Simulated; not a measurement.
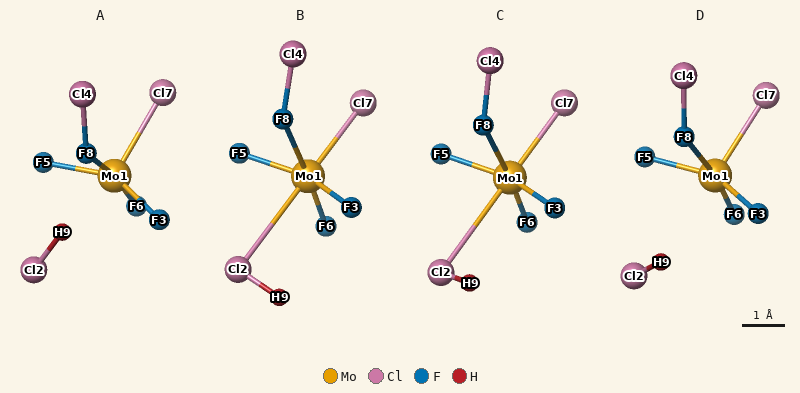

4 geometries from one relaxation of MoHCl3F4, in shuffled order. Style: ball-and-stick. Shown from a free direction.

The run was meant to prepare an end point of a later path (reaction) calculation, from a guessed geometry; whether the relaxed structure still is that end point isn't judged here.

Level of theory: RHF/def2-SVP. (no spin polarisation; force threshold 0.03 eV/Å; at most 50 steps)

### Put them in the order of the run, from the start to the converged end.

A, D, C, B. They are steps 0, 4, 8, 21, at +1.111 eV, +0.156 eV, +0.038 eV relative to the last. H9 moves most after the best rigid fit: 1.82 Å. Largest moves by element: H 1.82 Å, Cl 1.00 Å, F 0.91 Å, Mo 0.28 Å. Some distances before and after: Mo1–Cl2 3.510 → 2.976 Å, Mo1–F8 1.931 → 2.409 Å, Cl4–F8 1.686 → 1.636 Å, Cl2–H9 1.321 → 1.277 Å. Bond angles that change, for instance: F5–Mo1–F6 94.4° → 101.4°, F5–Mo1–Cl7 107.5° → 101.5°, F3–Mo1–F8 82.5° → 79.7°. Over 17 accepted moves (21 points after the start) the energy falls by 1.111 eV. The largest force component goes from 4.6 to 0.015 eV/Å. The line search rejected the trial steps at points 10, 13, 17, 19 of the run, counted from 0. The forces were under the threshold at step 16 (counted from 0), but the run went on from there.

Limits of the set-up: Hartree-Fock leaves out electron correlation.

The run behind this (9 atoms in its input) took 88 s of wall time on 4 threads of Intel Xeon Platinum 8259CL (Skylake/Cascade Lake), with a peak memory of 0.54 GiB. Command: `dft run input.yaml --threads 4 --pin off --max-ram 5120MiB --backend cpu --events-out ev --progress --plain --runs-dir out`. The host was shared, so the time is rough. The program was a development build.
